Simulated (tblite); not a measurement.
# Run report: SO$_{3}$, frequency calculation

The run: frequency calculation of SO$_{3}$ (sulfur trioxide). Method and program: GFN1-xTB, R-SCC (tblite 0.8.0).

The geometry was optimised with GFN1-xTB.

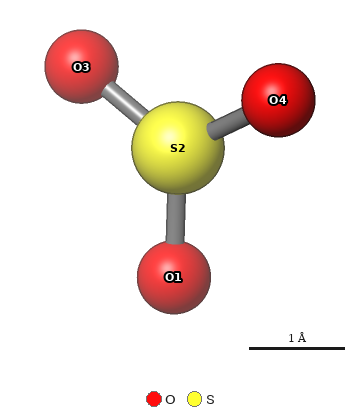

*The structure (ball-and-stick view, seen at an oblique angle; atoms are numbered from 1 in the order of the input).*

Bond lengths as drawn: O–S 1.40 Å.

## The input (run.py)
```python
import json
import numpy as np
from tblite.interface import Calculator
from tblite.interface import symbols_to_numbers
from ase.data import atomic_masses

symbols = list(map(str, np.loadtxt("start.xyz", skiprows=2, usecols=0, dtype=str, ndmin=1)))
numbers = np.array(symbols_to_numbers(symbols))
positions = np.loadtxt("start.xyz", skiprows=2, usecols=(1, 2, 3), ndmin=2) / 0.52917721

calc = Calculator("GFN1-xTB", numbers, positions, charge=0, uhf=0)
calc.set("verbosity", 0)
calc.set("accuracy", 0.01)
res = calc.singlepoint()
h = 0.005  # bohr
n = positions.size
H, D = np.zeros((n, n)), np.zeros((n, 3))
for a in range(n):
    g, d = [], []
    for sign in (1, -1):
        x = positions.ravel().copy()
        x[a] += sign * h
        calc.update(x.reshape(-1, 3))
        y = calc.singlepoint()
        g.append(y.get('gradient').ravel())
        d.append(y.get('dipole'))
    H[a], D[a] = (g[0] - g[1]) / (2 * h), (d[0] - d[1]) / (2 * h)
mass = np.repeat(atomic_masses[numbers], 3)
H = (H + H.T) / 2 / np.sqrt(np.outer(mass, mass))
# project out translations and rotations
com = positions - atomic_masses[numbers] @ positions / atomic_masses[numbers].sum()
T = [np.tile(v, len(numbers)) for v in np.eye(3)] + [np.cross(com, v).ravel() for v in np.eye(3)]
U, sv, _ = np.linalg.svd((np.array(T) * np.sqrt(mass)).T)
Q = U[:, (sv > 1e-3 * sv.max()).sum():]
w, V = np.linalg.eigh(Q.T @ H @ Q)
freq = np.sign(w) * np.sqrt(np.abs(w)) * 5140.487
inten = (((Q @ V).T / np.sqrt(mass)) @ D) ** 2
inten = inten.sum(axis=1) * 974.88
print(f"E = {res.get('energy'):.8f} Eh, max gradient {np.abs(res.get('gradient')).max():.2e} Eh/bohr")
print("mode   frequency/cm^-1   IR/(km/mol)")
for i, (v, s) in enumerate(zip(freq, inten), 1):
    print(f"{i:4d} {v:14.2f} {s:14.3f}")
zpe = freq[freq > 0].sum() / 2 / 219474.63
print(f"imaginary modes: {(freq < -10).sum()}, zero-point energy {zpe:.6f} Eh = {zpe * 27.211386:.4f} eV")
out = {k: np.asarray(res.get(k)).tolist() for k in ("energy", "gradient", "charges", "dipole", "orbital-energies", "orbital-occupations")}
out.update(symbols=symbols, positions=(positions * 0.529177210903).tolist(), frequencies=freq.tolist(), intensities=inten.tolist(), zpe=zpe)
json.dump(out, open("results.json", "w"))
```

## File start.xyz
```
4
start geometry
O     -1.105769    -0.674970     0.529151
S      0.000002    -0.000011    -0.000020
O      1.290500    -0.323065     0.434244
O     -0.184734     0.998047    -0.963385
```

Launch command:
```bash
python run.py
```

## Output
```
E = -17.65086834 Eh, max gradient 1.28e-05 Eh/bohr
mode   frequency/cm^-1   IR/(km/mol)
   1         479.99        108.400
   2         530.76         68.388
   3         530.76         68.389
   4        1164.92          0.000
   5        1493.05        513.093
   6        1493.05        513.093
imaginary modes: 0, zero-point energy 0.012969 Eh = 0.3529 eV
```

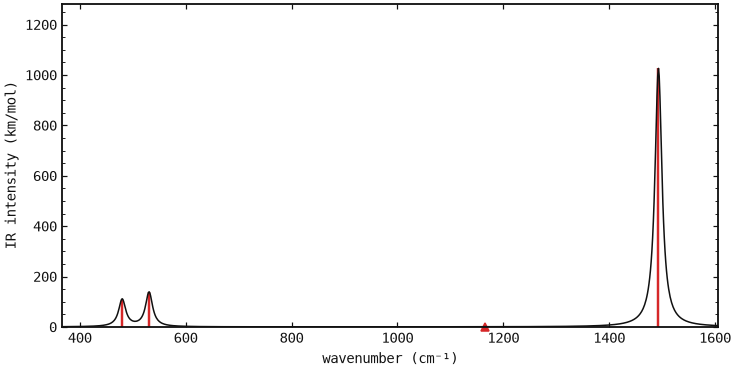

*Harmonic infrared spectrum, unscaled: sticks (degenerate modes added up, dark ones marked on the axis) with a Lorentzian envelope of 16 cm⁻¹ full width, scaled to the tallest stick.*

6 modes from 480 to 1493 cm⁻¹, none imaginary. The strongest line is at 1493 cm⁻¹ (1026 km/mol). All modes, in cm⁻¹ (km/mol): 480 (108), 531 (68), 531 (68), 1165 (0.0), 1493 (513), 1493 (513).

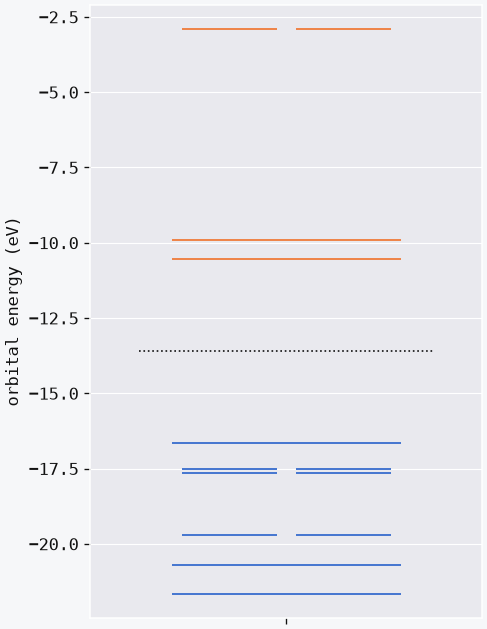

*Orbital energies near the frontier; the dotted line parts filled from empty levels, and levels within 0.02 eV of each other stand side by side.*

Highest filled −16.64 eV, lowest empty −10.54 eV, 6.10 eV apart.

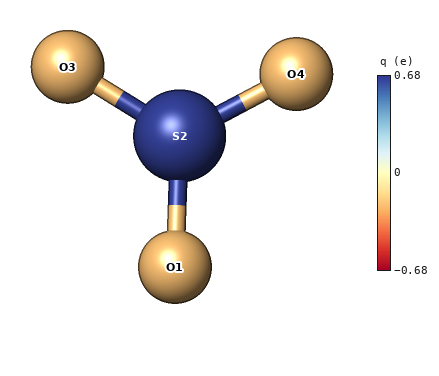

*Mulliken charges, as the colour of each atom (ball-and-stick view, seen on its broad side; atoms are numbered from 1 in the order of the input).*

By element: O −0.22 and S +0.65 e.

## Results in brief

| quantity | value |
| --- | --- |
| outcome | converged |
| total energy | −17.650868 hartree |
| basis functions | 21 |
| largest force | 0.001 eV/Å |
| HOMO | −16.64 eV |
| LUMO | −10.54 eV |
| zero-point energy | 0.012969 hartree |
| dipole moment | 0.00 D |
| wavenumbers, lowest and highest | 480 and 1493 cm⁻¹ |
| hardware | 1 thread of Arm Neoverse N1, 54 GiB of memory available, shared host |
| peak memory | 0.069 GiB |

Timing: the tblite run behind this (4 atoms in its input) took 0.36 s on one thread of Arm Neoverse N1. The machine was shared with other jobs.
